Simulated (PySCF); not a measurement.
**C₃H₆BCl₃O: density, localisation and related maps**

```xyz
14

B    -0.2381   -1.1191   -1.7848
O    -0.1882   -0.9747   -0.2110
C     0.0087    0.0191    0.5092
C    -0.0046   -0.2048    1.9746
C     0.2498    1.3708   -0.0311
H     0.9757    0.0857    2.3875
H    -0.7478    0.4631    2.4388
H    -0.2227   -1.2521    2.2118
H    -0.6116    1.6428   -0.6653
H     1.1017    1.3166   -0.7302
H     0.4186    2.1111    0.7581
Cl    1.4128   -0.6052   -2.3985
Cl   -1.5952   -0.0257   -2.3604
Cl   -0.5784   -2.8714   -2.0555
```

Geometry: PBE0-D3(BJ)/def2-SVP.

These are results of PBE0/pcSseg-1, SCF density, gas phase, non-relativistic in PySCF, not measurements.

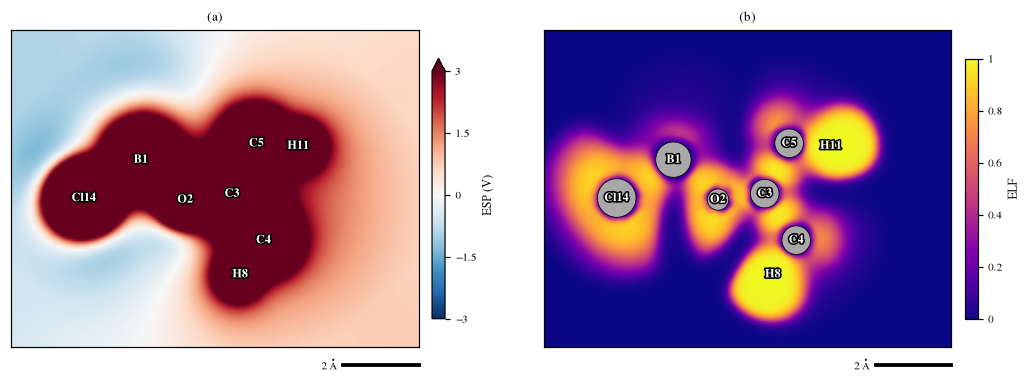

Figure 1. (a) molecular electrostatic potential; (b) electron localisation function on the plane of atoms C3, C5 and H11. Grey discs cover the atomic cores in the ELF map.

### Describe what can be read from this map.

The plane passes through B, O, C, H and Cl nuclei.
C–O (1.24 Å): the ELF peaks at about 0.85 between the atoms: a short, strongly polar bond.
C–C (1.48 Å): the ELF peaks at about 0.95 between the atoms; a shared electron pair.
B–O (1.58 Å): the ELF peaks at about 0.90 between the atoms: a shared but strongly polarised pair.
B–Cl (1.81 Å): the ELF peaks at about 0.90 between the atoms; a shared but strongly polarised pair.
C–H (1.10 Å): the ELF climbs to about 1 towards the hydrogen, as it does in any bond to H: a covalent bond by its length.
The ELF also peaks beside Cl14 and O2, away from the bonds: lone-pair regions.
In this plane, outside the dense part of the molecule, the potential is most negative (−1.3 V) near Cl14.

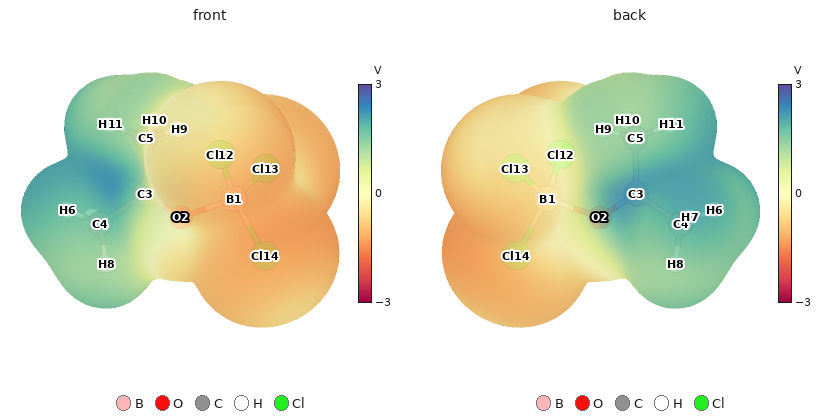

Figure 2. The molecular electrostatic potential painted on the density surface at 0.002 e/bohr³, seen from the front and from behind; the colour scale runs from red (negative) to blue (positive).

### Describe the electrostatic potential map.

The most negative region (about −1.3 V) lies over Cl14, the most positive (about +2.2 V) over the π face of C3.

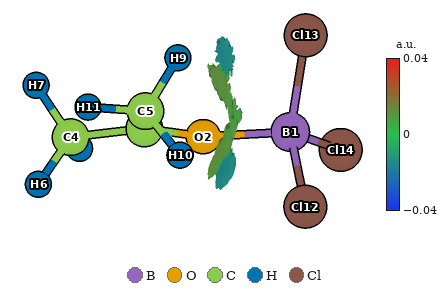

Figure 3. Non-covalent interaction (NCI) plot: the surface where the reduced density gradient is 0.4, for densities under 0.05 a.u., coloured by sign(λ₂)ρ; seen from one side.

### Identify the weak interactions.

Between H9 and C5 on one side and Cl13 on the other: a weak contact, attractive (blue-green) on one side and crowded (olive to red) on the other; between H10 and C5 on one side and Cl12 on the other: a weak contact, attractive (blue-green) on one side and crowded (olive to red) on the other.

The PBE0/pcSseg-1 NMR shielding run behind this (14 atoms in its input) took 80 s of wall time on one thread of AMD EPYC, with a peak memory of 1.1 GiB. The host was shared with other jobs.
